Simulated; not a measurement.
# Single-point calculation of LaSi

- system: LaSi (Pnma, 8 atoms in the cell)
- method: DFT, PBEsol, plane waves, PAW, no spin polarisation

The structure was built on a prototype by a generator; it need not be a known phase. Figures and captions count atoms from 1; the log counts them from 0 in places.

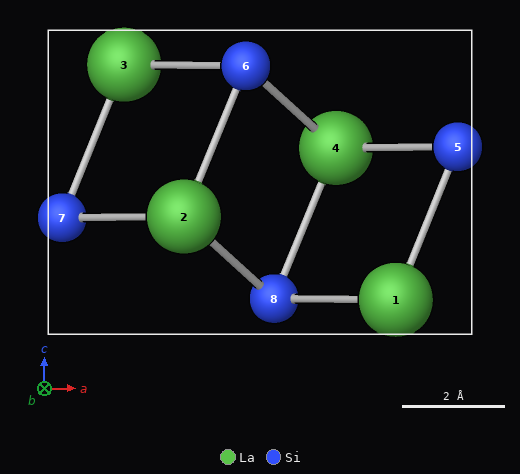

Figure 1. The input geometry (ball-and-stick view of the cell of the calculation, along the b axis; atoms are numbered from 1 in the order of the input). An atom can appear more than once, as a periodic image.

## Key numbers

| quantity | value |
| --- | --- |
| outcome | converged |
| space group (tolerance 0.01 Å) | Pnma (62) |
| electrons treated | 60 |
| free energy | −27137.2467 eV |
| Fermi energy | 10.985 eV |
| gap on the k-point mesh | none (metallic) |
| pressure | 0.04 GPa |
| largest force (length of the vector) | 0.010 eV/Å |
| hardware | 8 threads of Arm Neoverse V1, 24 GiB of memory available, shared host |
| wall time | 4.8 s (CPU time 36 s) |
| peak memory | 1 GiB |

## Notes

Settings chosen away from the usual ones: scf.occupations.method set to fermi_dirac (from gaussian); scf.occupations.width set to 0.005 (from 0.05); scf.mixing.algorithm set to msr1; scf.mixing.beta set to 0.5; scf.mixing.ndim set to 8.

## The input
```yaml
crystal:
  lattice:
    - [8.3527578424, 0.0, 0.0]
    - [0.0, 3.9627812031, 0.0]
    - [0.0, 0.0, 5.9856542517]
  atoms:
    - { symbol: La, position: [0.820499606, 0.25, 0.1128972245] }
    - { symbol: La, position: [0.320499606, 0.25, 0.3871027755] }
    - { symbol: La, position: [0.179500394, 0.75, 0.8871027755] }
    - { symbol: La, position: [0.679500394, 0.75, 0.6128972245] }
    - { symbol: Si, position: [-0.0333009163, 0.25, 0.6168414091] }
    - { symbol: Si, position: [0.4666990837, 0.25, 0.8831585909] }
    - { symbol: Si, position: [1.0333009163, 0.75, 0.3831585909] }
    - { symbol: Si, position: [0.5333009163, 0.75, 0.1168414091] }
basis:
  ecutwfc: 420
kpoints:
  mp_grid: { grid: [4, 8, 6] }
hamiltonian:
  xc: pbesol
scf:
  occupations: { method: fermi_dirac, width: 0.005 }
  mixing: { algorithm: msr1, beta: 0.5, ndim: 8 }
output:
  forces: true
  eigenvalues: true
  stress: true
```

Run as:
```bash
dft run input.yaml --threads 8 --pin off --max-ram 14336MiB --backend cpu --events-out ev --progress --plain --runs-dir out
```

## Output
```
Engine: dft, aarch64-unknown-linux-gnu
Pseudopotentials: kind: paw
Pseudopotential: La, paw, valence charge 11, recommended cutoff 420 eV (normal), La.paw
Pseudopotential: Si, paw, valence charge 4, recommended cutoff 420 eV (normal), Si.paw
Functional definition: PBEsol
  exchange = pbesol_x
  correlation = pbesol_c
Crystal: 8 atoms, lattice volume = 198.126 Å³
Basis set: ecut = 420 eV, 3887 PW (Γ), exchange–correlation on 120×54×90 points (8 copies of the dense FFT grid, shifted against one another)
Bands: 38, of which v1, the nominal top of the filled ones, is band 30 counted from 1 (29 counted from 0)
Symmetry: 8 space group operations
Space group: Pnma (ITA 62), of the structure as read, at distance tolerance 5.8e-5 Å
k-points: 60 of 192
Non-local potential: La, projectors of the file, l = 0: 3, l = 1: 2, l = 2: 2, l = 3: 3
Non-local potential: Si, projectors of the file, l = 0: 2, l = 1: 2, l = 2: 2
PAW form: soft (Blöchl's): semilocal exchange-correlation on the pseudo side does not see the compensation charge
PAW frozen core: La, regenerated for the run's functional, and the local potential with it (the file was generated under x = pbe(κ = 0.804, μ = 0.2195149727645171), c = pbe(β = 0.06672455060314922))
PAW frozen core: Si, regenerated for the run's functional, and the local potential with it (the file was generated under x = pbe(κ = 0.804, μ = 0.2195149727645171), c = pbe(β = 0.06672455060314922))
PAW one-centre angular grid: La, 590 points (default); XC on 64 Gauss nodes
PAW one-centre angular grid: Si, 110 points (default); XC on 64 Gauss nodes
Initial density: superposition of atomic densities (neutral atoms: chi_scale 0, normalization atom), corrected by the library's trained network
Initial wavefunctions: pseudopotential atomic-orbital guess
Functional: x = pbesol(κ = 0.804, μ = 0.12345679012345678), c = pbesol(β = 0.046)
SCF iter   1: F=—  HF=-27137.261556 eV  |F-HF|=—  |Δ(HF+E_count)|=         —  Δρ=3.67e-3  dr2=5.63e-2  ethr=1.77e-3  ⟨swp⟩=7.4  Hψ=11913  notcnv=0
preconditioner: auto → Resta (q_TF=auto, 2.236 Å⁻¹)  ε∞=4.4  [insulator: Δε(μ)=0.016 eV  Ē_g=10.374 eV  σ=0.005 eV  W_gap=0.62  n_scr=42 (ndim 8)  ℏωp=19.0 eV  f_vac=0.000  D(μ)=4.80/eV (n_scr^D=32)  ε∞_Penn≈4.4]
SCF iter   2: F=—  HF=-27137.247304 eV  |F-HF|=—  |Δ(HF+E_count)|=   1.43e-2  Δρ=1.77e-3  dr2=6.72e-3  ethr=9.38e-5  ⟨swp⟩=3.5  Hψ=4679  notcnv=0  defer=155
SCF iter   3: F=—  HF=-27137.246684 eV  |F-HF|=—  |Δ(HF+E_count)|=   6.20e-4  Δρ=5.58e-4  dr2=4.94e-4  ethr=1.12e-5  ⟨swp⟩=3.3  Hψ=4096  notcnv=0  defer=155
SCF iter   4: F=—  HF=-27137.246722 eV  |F-HF|=—  |Δ(HF+E_count)|=   3.79e-5  Δρ=8.31e-5  dr2=1.04e-5  ethr=8.24e-7  ⟨swp⟩=2.5  Hψ=3584  notcnv=0  defer=155
SCF iter   5: F=—  HF=-27137.246715 eV  |F-HF|=—  |Δ(HF+E_count)|=   6.70e-6  Δρ=1.26e-5  dr2=2.36e-7  ethr=1.73e-8  ⟨swp⟩=2.5  Hψ=3786  notcnv=0  defer=155
SCF iter   6: F=-27137.246715 eV  HF=-27137.246715 eV  |F-HF|=1.29e-9  |Δ(HF+E_count)|=   5.66e-8  Δρ=1.75e-6  dr2=4.71e-9  ethr=1.67e-10  ⟨swp⟩=12.5  Hψ=10580  notcnv=0
SCF 1 converged in 6 iterations: F = -27137.246715 eV  dr2 = 4.71e-9
  greatest PAW one-centre occupation: 0.972 electrons in one spin orbital (limit 2), on the La atom at site 3 (counted from 0), in its partial waves of l = 0
SCF converged after 6 iterations
Free energy (F): -27137.246715 eV
Harris-Foulkes:  -27137.246715 eV  (|F-HF|=1.29e-9)
Internal energy: -27137.246203 eV  (E = F + TS)
E sigma→0 (E₀):  -27137.246459 eV
Entropy (-TS):   -0.000512 eV (-0.064 meV/atom)
Fermi energy:    10.985197 eV
--- Per-component energies (eV) ---
  E_band       = -80.592299
  E_kinetic    = 935.736839
  E_local      = -1294.316845  (includes V_loc(G=0)·N_el)
  E_nonlocal   = 489.028320
  E_hartree    = 419.366376
  E_xc         = -776.514084
  E_vxc        = -781.969749  (∫ρ·V_xc dr)
  E_paw        = -23308.758640  (= ΣΔE_a)
  E_vpaw       = -267.804084  (= ΣTr[D̂ρ^β])
  E_aug_tail   = 0.000025  (compensation charges beyond the density's cutoff)
  E_ewald      = -3602.592475
  E_core_change = 0.804280  (= ΣΔE_core)
  E_smearing   = -0.000512  (= −TS)
  E_closure    = -0.000000  (closes the sum)
  Σ components = -27137.246715   (vs F -27137.246715, Δ=0.00e0)
--- Forces (eV/Å), atoms counted from 1 ---
  atom   1  La     0.00318451     0.00000000     0.00168713
  atom   2  La     0.00318451     0.00000000    -0.00168713
  atom   3  La    -0.00318451     0.00000000    -0.00168713
  atom   4  La    -0.00318451     0.00000000     0.00168713
  atom   5  Si    -0.00635807     0.00000000     0.00759657
  atom   6  Si    -0.00635807     0.00000000    -0.00759657
  atom   7  Si     0.00635807     0.00000000    -0.00759657
  atom   8  Si     0.00635807     0.00000000     0.00759657
  max |Σ_I F_I| component: 5.85e-18 eV/Å
--- Stress (GPa, compression-positive) ---
        0.071826       0.000000       0.000000
        0.000000      -0.010682       0.000000
        0.000000       0.000000       0.062777
  P = ⅓ Tr σ = 0.0413 GPa (0.413 kbar)
--- Band table (eV; the first three rows and the last of 60) ---
  k-point 0: bands = ["-21.4342", "-21.3727", "-21.2989", "-21.2553", "-5.6455", "-5.6258", "-5.6206", "-5.2941", "-5.1336", "-5.0535", "-4.9383", "-4.9122", "-4.7438", "-4.7361", "-4.6984", "-4.6407", "1.1869", "2.1976", "5.5935", "6.1307", "7.2969", "8.4453", "8.4951", "8.8268", "9.2140", "9.3138", "9.9087", "10.2642", "11.2889", "11.3550", "11.6712", "11.8623", "11.8815", "11.8913", "12.1616", "12.1916", "12.2694", "12.6520"]
  k-point 1: bands = ["-21.4253", "-21.3649", "-21.3081", "-21.2632", "-5.7454", "-5.5781", "-5.4568", "-5.3821", "-5.1120", "-5.0334", "-4.9277", "-4.8947", "-4.8056", "-4.7651", "-4.7088", "-4.6597", "1.2987", "2.1584", "5.6660", "6.0722", "7.3584", "8.4559", "8.7201", "8.7293", "9.1929", "9.2644", "9.6693", "10.4282", "10.8011", "11.4279", "11.5293", "11.8581", "11.9036", "11.9583", "12.1756", "12.2993", "12.3783", "12.3804"]
  k-point 2: bands = ["-21.4008", "-21.3436", "-21.3331", "-21.2849", "-5.7619", "-5.5421", "-5.4571", "-5.2547", "-5.1417", "-4.9779", "-4.9481", "-4.8960", "-4.8465", "-4.8230", "-4.7619", "-4.7110", "1.5646", "2.0422", "5.8093", "5.9475", "7.7312", "8.4213", "8.5187", "8.9074", "8.9297", "9.3588", "9.6097", "10.3074", "10.3241", "10.9942", "11.3335", "11.7538", "12.0773", "12.1376", "12.2863", "12.3457", "12.4690", "12.5817"]
  k-point 59: bands = ["-21.3036", "-21.3036", "-21.3036", "-21.3036", "-5.6806", "-5.6806", "-5.6806", "-5.6806", "-5.1150", "-5.1150", "-5.1150", "-5.1150", "-4.8472", "-4.8472", "-4.8472", "-4.8472", "3.5230", "3.5230", "3.5230", "3.5230", "8.1177", "8.1177", "8.1177", "8.1177", "9.3475", "9.3475", "9.3475", "9.3475", "10.7386", "10.7386", "10.7386", "10.7386", "12.3558", "12.3558", "12.3558", "12.3558", "12.7297", "12.7297"]
```

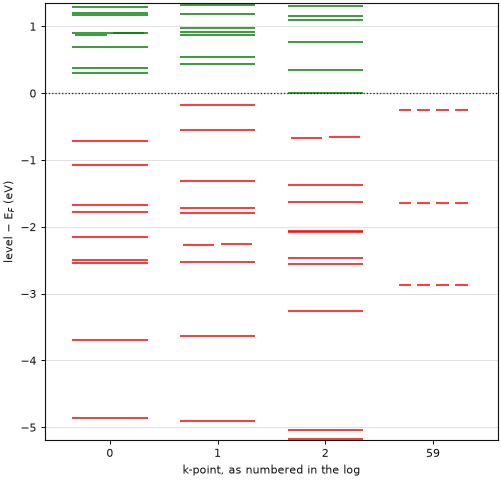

Figure 2. Kohn–Sham levels near the Fermi level (dotted) at the few k-points that the log prints; levels within 0.02 eV of each other stand side by side. The system is metallic on the full mesh.
